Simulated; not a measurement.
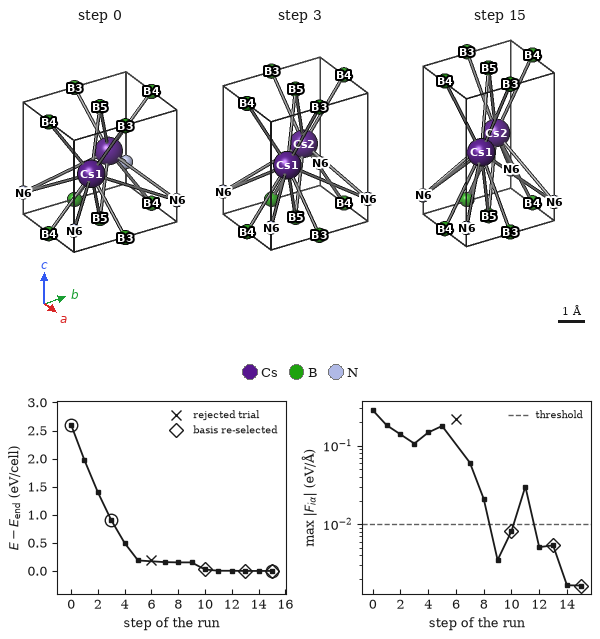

Frames of a relaxation of crystalline Cs$_{2}$B$_{3}$N (a generated structure, set up in P6mm), marked on the history of the run. Style: ball-and-stick. Shown: the cell of the calculation, slightly off an axis.

These are results of an electronic-structure code, DFT PBE, scalar-relativistic, plane waves, PAW, not measurements. Set-up: plane-wave cutoff 420 eV; k-point mesh 6 × 6 × 8; occupations gaussian; smearing width 0.1 eV; collinear spin; cell and atoms relaxed; force threshold 0.01 eV/Å; at most 80 steps.

> What happens along the run?

The energy falls by 2.603 eV per cell of the calculation in 11 accepted moves (15 points after the start). The largest force component goes from 0.28 to 0.0017 eV/Å. Pressure: 3.49 GPa at the start and 0.00 GPa at the end. The line search rejected the trial step at point 6 of the run, counted from 0. The SCF was repeated 3 times at an unchanged geometry on a basis and grid sized afresh for the cell, which shifted the energy by 0.126 eV per cell of the calculation at most. N6 moves most relative to the cell: 0.39 Å along −c. Largest moves by element: N 0.39 Å, B 0.09 Å, Cs 0.06 Å. The volume changes by −4.0 %, with a = b 6.027 → 5.135 Å (−14.8 %), c 4.451 → 5.883 Å (+32.2 %). Some distances before and after: Cs1–Cs2 3.480 → 2.965 Å, Cs1–B3 2.821 → 3.322 Å, Cs1–B3 (another image) 2.829 → 3.266 Å, Cs1–N6 3.733 → 3.712 Å. Among the angles between lasting bonds that change: Cs1–N6–Cs2 137.6° → 106.0°, Cs1–B4–Cs1 104.0° → 126.5°, Cs1–N6–Cs1 107.7° → 87.5°. The space group stays P6mm (No. 183). The program noted that the starting moments weren't kept. Energy changes below include the shifts from bases selected anew. From step 0 to 3: N6 moves most (0.09 Å), volume +1.7 %, energy −1.698 eV per cell of the calculation. From step 3 to 15: N6 moves most (0.29 Å), volume −5.7 %, energy −0.905 eV per cell of the calculation.

```tsv
step	E − E(0), meV/atom	largest force component, eV/Å	pressure, GPa	volume, Å³/atom	note
0	0.00	0.2827	3.49	23.336	
1	-105.13	0.1820	1.79	24.078	
2	-200.25	0.1392	0.61	24.202	
3	-283.05	0.1062	-0.13	23.736	
4	-350.99	0.1470	-0.04	22.614	
5	-402.62	0.1778	0.64	21.381	
6	-401.71	0.2151	0.81	21.143	rejected
7	-407.62	0.0608	0.53	21.400	
8	-408.45	0.0210	-0.02	21.790	
9	-408.48	0.0035	0.00	21.779	
10	-429.50	0.0081	0.70	21.779	same geometry, new basis
11	-433.23	0.0301	0.07	22.302	
12	-433.30	0.0051	-0.01	22.374	
13	-433.81	0.0054	0.02	22.374	same geometry, new basis
14	-433.80	0.0017	0.00	22.392	
15	-433.81	0.0017	0.00	22.392	same geometry, new basis
```

Cost: the PBE cell relaxation behind this (6 atoms in its input) took 13 min of wall time on one thread of Intel Xeon Platinum 8259CL (Skylake/Cascade Lake), with a peak memory of 0.6 GiB. Launch command: `dft run input.yaml --threads 1 --pin off --max-ram 2048MiB --backend cpu --events-out ev --progress --plain --runs-dir out`. The host was shared with other jobs. The program was a development build.
